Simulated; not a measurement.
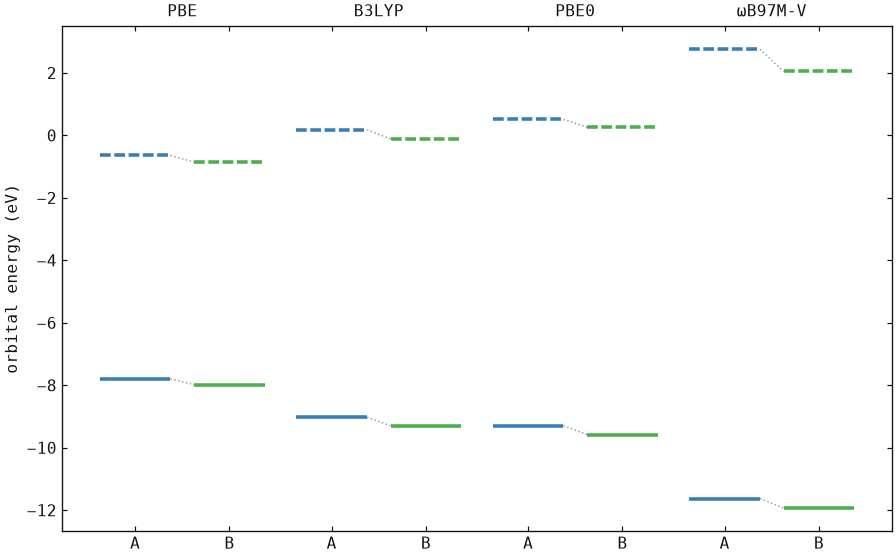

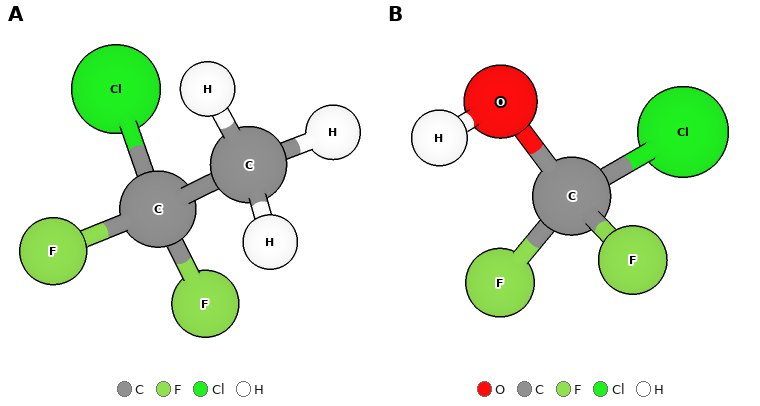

One change: A, C₂H₃ClF₂ (SMILES CC(F)(F)Cl), becomes B, CHClF₂O (SMILES OC(F)(F)Cl). CH₃ on C is replaced by OH. HOMO (solid) and LUMO (dashed) computed in def2-TZVPP at PBE0-D4/def2-TZVP geometries, both minima by their frequencies, gas phase. Empty levels above zero depend strongly on the basis.

> What does the change do to HOMO and LUMO?

PBE: the HOMO falls by 0.19 eV, the LUMO falls by 0.21 eV, and the separation goes from 7.15 to 7.13 eV. B3LYP: the HOMO falls by 0.27 eV, the LUMO falls by 0.29 eV, and the separation goes from 9.20 to 9.18 eV. PBE0: the HOMO falls by 0.28 eV, the LUMO falls by 0.25 eV, and the separation goes from 9.81 to 9.84 eV. ωB97M-V: the HOMO falls by 0.30 eV, the LUMO falls by 0.71 eV, and the separation goes from 14.39 to 13.98 eV.

> Do the functionals agree on the effect?

They agree on the direction for both levels; the HOMO shift lies between −0.30 and −0.19 eV and the LUMO shift between −0.71 and −0.21 eV, while the separations themselves differ by up to 7.2 eV between functionals.
